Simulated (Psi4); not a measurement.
**CAM-B3LYP/cc-pVDZ run of C2Cl2O2 (SMILES O=C(Cl)C(=O)Cl)**

Aim: the energy change on altering one bond length of C2Cl2O2 at CAM-B3LYP/cc-pVDZ, from 2 runs. 

Program for the calculation: Psi4 1.11.

2 further runs of the same task are left out: 2 set aside as unsound or not needed.

### Step 1. The structure to begin with

C2Cl2O2: 6 atoms, total charge 0, spin state singlet. As SMILES, `O=C(Cl)C(=O)Cl`. The shape is that of a PBE0-D4/def2-TZVP optimisation. This is one conformer, not always the lowest.

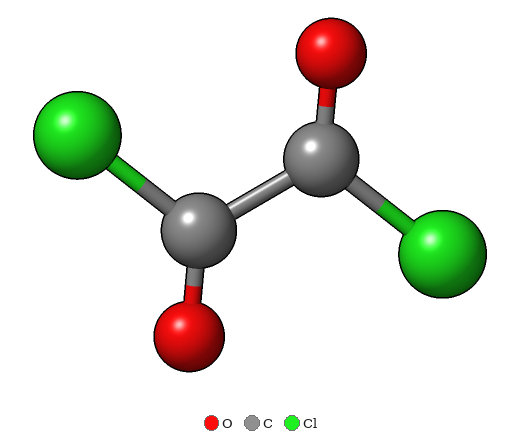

The structure, seen from a chosen angle (oxygen red, carbon grey, chlorine green).

### Step 2. Energy and forces at CAM-B3LYP/cc-pVDZ

job.inp

```
memory 2.2 GB

molecule {
  O
  C 1 r2
  Cl 2 r3 1 a3
  C 2 r4 1 a4 3 d4
  O 4 r5 2 a5 1 d5
  Cl 4 r6 5 a6 2 d6

  r2 = 1.177653
  r3 = 1.738515
  a3 = 124.08737
  r4 = 1.54949
  a4 = 124.22892
  d4 = 179.9464
  r5 = 1.177653
  a5 = 124.22828
  d5 = -179.42555
  r6 = 1.738518
  a6 = 124.08724
  d6 = -179.95462
  symmetry c1
}

set {
  basis                cc-pVDZ
  puream               true
  e_convergence        1e-09
  d_convergence        1e-08
  scf_type             pk
  dft_radial_points    99
  dft_spherical_points 590
}

result, w = gradient('cam-b3lyp', return_wfn=True)
oeprop(w, 'MAYER_INDICES', 'LOWDIN_CHARGES', 'QUADRUPOLE')
```

Command:

```bash
psi4 -n 1 job.inp job.out
```

job.out:

```text
[...]
  Running in c1 symmetry.
[...]
  Nuclear repulsion =  328.320597739926598
[...]
  Multiplicity = 1
[...]
  Nalpha       = 31
  Nbeta        = 31
[...]
    Number of basis functions: 92
[...]
   @RKS iter   1: -1146.81774115687972   -1.59926e-01   7.63933e-03 DIIS/ADIIS
[...]
   @RKS iter  11: -1147.00803687872781   -6.82121e-12   9.63227e-09 DIIS
[...]
    Orbital Energies [Eh]
    ---------------------
    Doubly Occupied:
       1A   -101.651250     2A   -101.651249     3A    -19.285729
       4A    -19.285716     5A    -10.449968     6A    -10.449859
       7A     -9.571406     8A     -9.571353     9A     -7.334618
      10A     -7.334617    11A     -7.326010    12A     -7.326009
      13A     -7.324207    14A     -7.324206    15A     -1.227135
      16A     -1.211722    17A     -0.975863    18A     -0.975659
      19A     -0.786345    20A     -0.642071    21A     -0.610071
      22A     -0.592222    23A     -0.579441    24A     -0.556784
      25A     -0.517564    26A     -0.444618    27A     -0.424329
      28A     -0.422043    29A     -0.413392    30A     -0.405810
      31A     -0.369937
[...]
  @RKS Final Energy: -1147.00803687872781
   => Energetics <=
    Nuclear Repulsion Energy =            328.3205977399265976
    One-Electron Energy =               -2232.4460397611210283
    Two-Electron Energy =                 821.0377487387655719
    DFT Exchange-Correlation Energy =     -63.9203435962991691
    Empirical Dispersion Energy =           0.0000000000000000
    VV10 Nonlocal Energy =                  0.0000000000000000
    Total Energy =                      -1147.0080368787280349
[...]
  -Total Gradient:
     Atom            X                  Y                   Z
    ------   -----------------  -----------------  -----------------
       1        0.000029332192    -0.000038319789     0.008872899706
       2       -0.000029470930    -0.005422398745    -0.004466534768
       3       -0.000006526555     0.007328237676    -0.004423393498
       4        0.000004956146     0.005421287531     0.004466434153
       5       -0.000050691031     0.000037131659    -0.008872599800
       6        0.000054931258    -0.007325936054     0.004423182803
[...]
 Multipole Moments:
 ------------------------------------------------------------------------------------
     Multipole            Electronic (a.u.)      Nuclear  (a.u.)        Total (a.u.)
 ------------------------------------------------------------------------------------
 L = 1.  Multiply by 2.5417464519 to convert [e a0] to [Debye]
 Dipole X            :         -0.0109434            0.0079218           -0.0030216
 Dipole Y            :         -0.0000077            0.0000056           -0.0000021
 Dipole Z            :          0.0000561           -0.0000404            0.0000157
 Magnitude           :                                                    0.0030217
 L = 2.  Multiply by 1.3450342976 to convert [e a0^2] to [Debye ang]
 Quadrupole XX       :        -32.6964449            0.0121667          -32.6842782
 Quadrupole XY       :          1.3585414           -1.3630399           -0.0044986
[...]
```

It took 49 s on 1 thread of AMD EPYC 9R45 (Zen 5), shared host; peak memory 1.3 GiB.

### Step 3. The distorted shape

run.py

```python
import psi4

psi4.set_memory('2200 MB')
psi4.set_num_threads(1)
psi4.set_output_file('c2cl2o2.out', False)

m = psi4.geometry("""
O
C 1 1.177653
Cl 2 1.738515 1 124.08737
C 2 1.54949 1 124.22892 3 179.9464
O 4 1.3543 2 124.22829 1 -179.42554
Cl 4 1.738518 5 124.08724 2 -179.9546
symmetry c1
no_reorient
no_com
""")

options = {'basis': 'cc-pVDZ', 'reference': 'rks', 'puream': True, 'e_convergence': 1e-09, 'd_convergence': 1e-08, 'scf_type': 'pk', 'dft_radial_points': 99, 'dft_spherical_points': 590}
psi4.set_options(options)

E, wfn = psi4.gradient("cam-b3lyp", molecule=m, return_wfn=True)
psi4.oeprop(wfn, "WIBERG_LOWDIN_INDICES", "DIPOLE", "MULLIKEN_CHARGES", title="CAM-B3LYP")
print('gradient / Eh bohr^-1')
print(E.np.round(6))
print(f'energy = {wfn.energy():.10f} Eh')
for k, v in sorted(psi4.core.scalar_variables().items()):
    print(f'{k:45s} {v:18.10f}')
```

Command:

```bash
python run.py
```

c2cl2o2.out, cut to the lines that bear on the results:

```text
[...]
  Running in c1 symmetry.
[...]
  Nuclear repulsion =  322.366824873042674
[...]
  Multiplicity = 1
[...]
  Nalpha       = 31
  Nbeta        = 31
[...]
    Number of basis functions: 92
[...]
   @RKS iter   1: -1146.74824952602739   -3.81841e-01   8.08015e-03 DIIS/ADIIS
[...]
   @RKS iter  13: -1146.97212066358088   -1.43245e-11   8.92564e-09 DIIS
[...]
  @RKS Final Energy: -1146.97212066358088
   => Energetics <=
    Nuclear Repulsion Energy =            322.3668248730426740
    One-Electron Energy =               -2220.5912359007102168
    Two-Electron Energy =                 815.0634559274911908
    DFT Exchange-Correlation Energy =     -63.8111655634046571
    Empirical Dispersion Energy =           0.0000000000000000
    VV10 Nonlocal Energy =                  0.0000000000000000
    Total Energy =                      -1146.9721206635808812
[...]
  -Total Gradient:
     Atom            X                  Y                   Z
    ------   -----------------  -----------------  -----------------
       1        0.000043221338    -0.002434633724     0.009075811185
       2       -0.000125786251    -0.005307340355    -0.018754099285
       3        0.000003321735     0.005556742144    -0.002748833156
       4       -0.001316810367    -0.004774337906    -0.159126756152
       5        0.001530333354     0.000066576498     0.182876114241
       6       -0.000131647630     0.006892965844    -0.011320347822
[...]
 Multipole Moments:
 ------------------------------------------------------------------------------------
     Multipole            Electronic (a.u.)      Nuclear  (a.u.)        Total (a.u.)
 ------------------------------------------------------------------------------------
 L = 1.  Multiply by 2.5417464519 to convert [e a0] to [Debye]
 Dipole X            :         -0.0142150            0.0082675           -0.0059476
 Dipole Y            :          0.0751635            0.0000059            0.0751694
 Dipole Z            :         -0.3296916            0.0416708           -0.2880208
 Magnitude           :                                                    0.2977277
[...]
  Mulliken Charges: (a.u.)
   Center  Symbol    Alpha    Beta     Spin     Total
       1     O     4.03444  4.03444  0.00000 -0.06888
       2     C     2.94986  2.94986  0.00000  0.10027
       3    CL     8.49646  8.49646  0.00000  0.00707
[...]
```

Standard output:

```text
gradient / Eh bohr^-1
[[ 4.30000e-05 -2.43500e-03  9.07600e-03]
 [-1.26000e-04 -5.30700e-03 -1.87540e-02]
 [ 3.00000e-06  5.55700e-03 -2.74900e-03]
 [-1.31700e-03 -4.77400e-03 -1.59127e-01]
 [ 1.53000e-03  6.70000e-05  1.82876e-01]
 [-1.32000e-04  6.89300e-03 -1.13200e-02]]
energy = -1146.9721206636 Eh
CURRENT ENERGY                                  -1146.9721206636
CURRENT REFERENCE ENERGY                        -1146.9721206636
DD SOLVATION ENERGY                                 0.0000000000
DFT FUNCTIONAL TOTAL ENERGY                     -1146.9721206636
DFT TOTAL ENERGY                                -1146.9721206636
DFT VV10 ENERGY                                     0.0000000000
DFT XC ENERGY                                     -63.8111655634
GRID ELECTRONS ALPHA                               30.9999998543
GRID ELECTRONS BETA                                30.9999998543
GRID ELECTRONS TOTAL                               61.9999997086
NUCLEAR REPULSION ENERGY                          322.3668248730
ONE-ELECTRON ENERGY                             -2220.5912359007
PCM POLARIZATION ENERGY                             0.0000000000
PE ENERGY                                           0.0000000000
SCF ITERATION ENERGY                            -1146.9721206636
SCF ITERATIONS                                     13.0000000000
SCF TOTAL ENERGY                                -1146.9721206636
TWO-ELECTRON ENERGY                               815.0634559275
XC GRID RADIAL POINTS                              99.0000000000
XC GRID SPHERICAL POINTS                          590.0000000000
XC GRID TOTAL POINTS                           322265.0000000000
```

Run time: 49 s. Hardware: 1 thread of AMD EPYC 9R45 (Zen 5), shared host; peak memory 1.2 GiB.

### Step 4. Results

Level: CAM-B3LYP/cc-pVDZ.

```
                                                         quantity           value
                                        first shape: total energy  -1147.00804 Eh
                                       first shape: dipole moment          0.01 D
                                         first shape: HOMO energy       -10.07 eV
                                         first shape: LUMO energy        -1.99 eV
                                       first shape: HOMO–LUMO gap         8.08 eV
                            first shape: largest force on an atom      0.456 eV/Å
                                    distorted shape: total energy  -1146.97212 Eh
                                   distorted shape: dipole moment          0.76 D
                                     distorted shape: HOMO energy       -10.11 eV
                                     distorted shape: LUMO energy        -2.67 eV
                                   distorted shape: HOMO–LUMO gap         7.45 eV
                        distorted shape: largest force on an atom      9.404 eV/Å
energy change with the C4–O5 bond stretched from 1.178 to 1.354 Å        0.977 eV
```

With the C4–O5 bond stretched from 1.178 to 1.354 Å the energy rises by 0.98 eV (22.5 kcal/mol). The first shape isn't relaxed at this level, so the change isn't measured from a minimum. The largest force (first shape) is 0.46 eV/Å: the shape isn't a stationary point for this species at this level.
